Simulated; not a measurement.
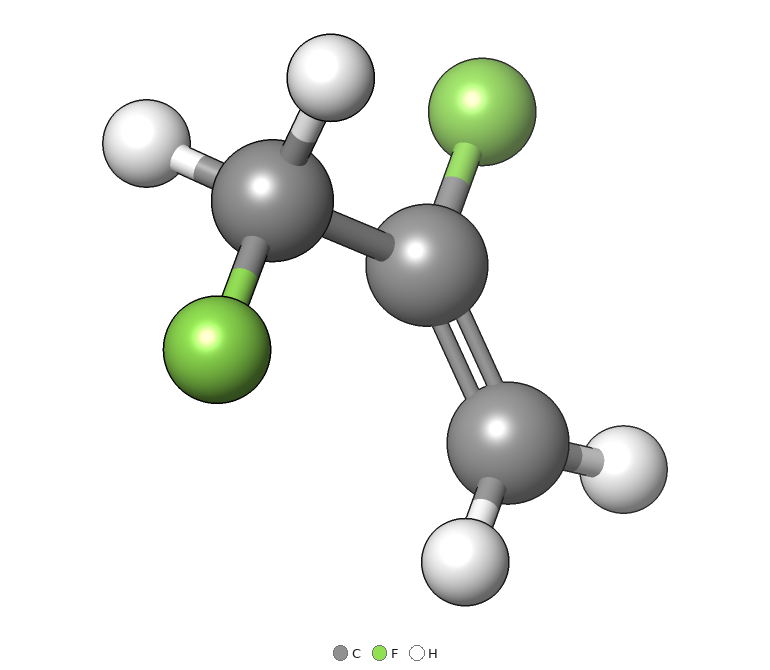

Geometry: atoms displaced at random (about 0.02 Å) from a stationary point of PBE0-D4. Level of theory: RKS PBE0-D4/def2-TZVPP.

What does the calculation give?

The species is C3H4F2 (`C=C(F)CF`).
- dipole moment: 0.31 D
- dispersion correction: −10.7 kJ/mol

Timing: the PBE0-D4/def2-TZVPP run behind this (9 atoms in its input) took 2.7 s of wall time on 4 threads (processor not recorded). The program was a development build.
